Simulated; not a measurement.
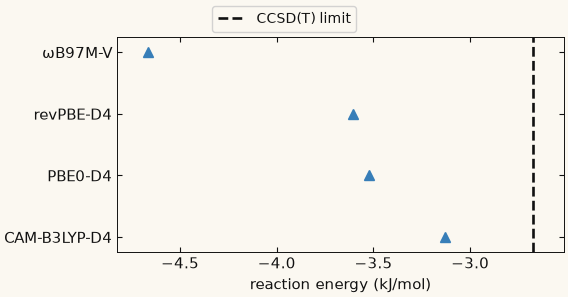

Electronic reaction energy of C₃H₉AlO₂ (C[CH2][Al]([OH])[O]C) + H₂O (O) → C₂H₇AlO₂ (C[CH2][Al]([OH])[OH]) + CH₄O (CO) (SMILES in brackets) at several levels (functionals in def2-TZVPP unless a basis is named), isolated molecules at PBE0-D4 triple-zeta geometries, minima by their frequencies, no zero-point or thermal terms. The line is frozen-core CCSD(T) at the basis limit (MP2 extrapolated from triple and quadruple zeta, plus CCSD(T) less MP2 in a smaller set).

Question: What do zero-point energy and temperature add?

Answer: Zero-point change 3.7 kJ/mol; at 298.15 K and 1 bar the CCSD(T) limit plus thermal terms gives an enthalpy of reaction of −2.2 and a free energy of −4.5 kJ/mol (harmonic PBE0-D4 modes, ideal gas).

Question: Give the values.

Answer:
```tsv
level	kJ/mol	less CCSD(T) limit
ωB97M-V	−4.7	−2.0
revPBE-D4	−3.6	−0.9
PBE0-D4	−3.5	−0.8
CAM-B3LYP-D4	−3.1	−0.5
CCSD(T) limit	−2.7	0.0
```

Known limits of this run: one conformer of each flexible molecule.
